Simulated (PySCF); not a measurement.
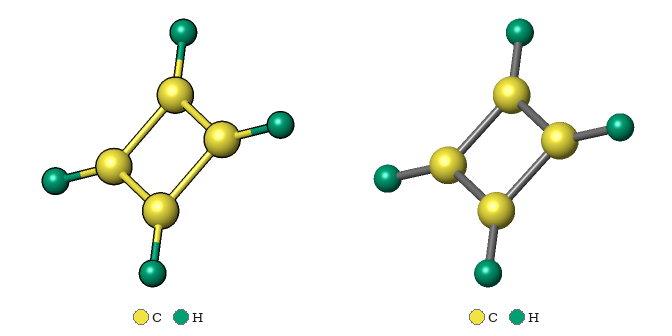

Source: calculation with PySCF.

Two views of one molecule.

State: charge +2, singlet. Geometry: a fixed input geometry, not necessarily a minimum.

Which formula does it have?

C4H4(2+), 8 atoms: 4 carbon and 4 hydrogen.

How many bonds of each kind are drawn?

4 C–C, 4 C–H. Sticks follow a distance rule.
